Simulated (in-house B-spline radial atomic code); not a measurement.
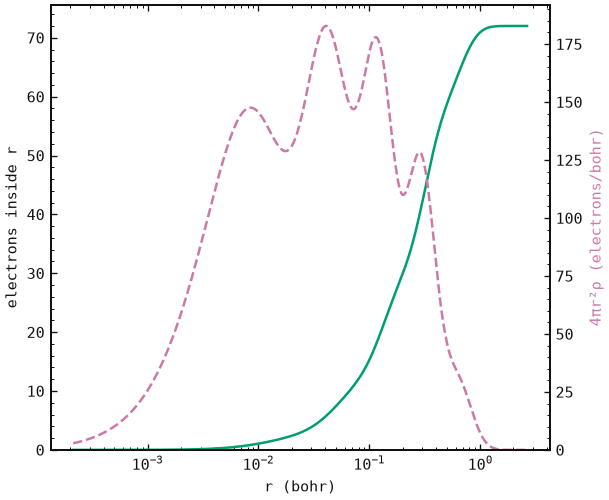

System: the plutonium ion Pu²²⁺, configuration [Xe] 4f14 5d4 (open shells shared over both j by 2j + 1). The calculation used an in-house B-spline radial code at this level: Dirac-Hartree-Fock, average of configuration, Fermi nucleus, basis-set limit.

The plot shows the number of electrons inside radius r (solid) and the radial density 4πr²ρ (dashed).

**What does the plot show?**

The count levels off at 72 electrons. Half of them lie within 0.253 bohr, 90 % within 0.665 bohr and 99 % within 1.06 bohr. The radial density has minima at 0.018, 0.072 and 0.20 bohr, where the count stands at 2.1, 10.9 and 30.1; these part the shells that the density resolves.

Time and hardware: a run of the calculation behind this took 1.5 s of wall time on one thread (processor not recorded).
